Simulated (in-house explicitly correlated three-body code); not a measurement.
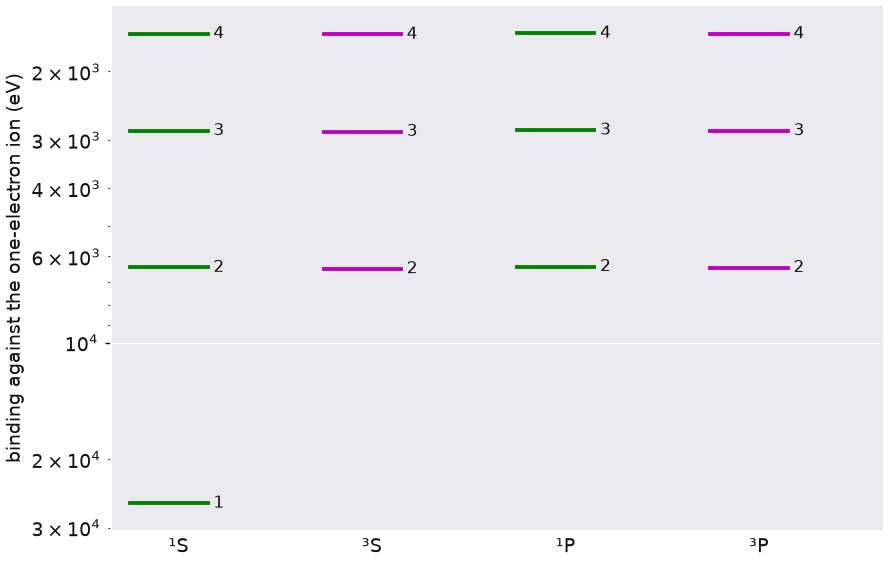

Two electrons around a point charge Z = 44.321. Computed variationally in 260 exponentially correlated functions with an in-house code, non-relativistic, converged to about 10⁻⁸ of the energy. The plot shows the bound S and P states that converged, by term and principal number n, on a logarithmic scale of binding.

> How do singlets and triplets lie?

The ground state is bound by 25.98 keV. The n = 2 states drawn run, from the deepest, 2 ³S (6456 eV), 2 ³P (6411 eV), 2 ¹S (6405 eV), 2 ¹P (6372 eV). Exchange puts 2 ³S below 2 ¹S by 51.1 eV and 2 ³P below 2 ¹P by 38.9 eV. Quantum defects n − (Z − 1)/√(2 E(binding)): 2 ³S 0.011, 2 ³P 0.004, 2 ¹S 0.003, 2 ¹P −0.002.

Cost: the run behind this took 19 s on one thread of AMD EPYC 9R14 (Zen 4). The host was shared, so the time is rough.
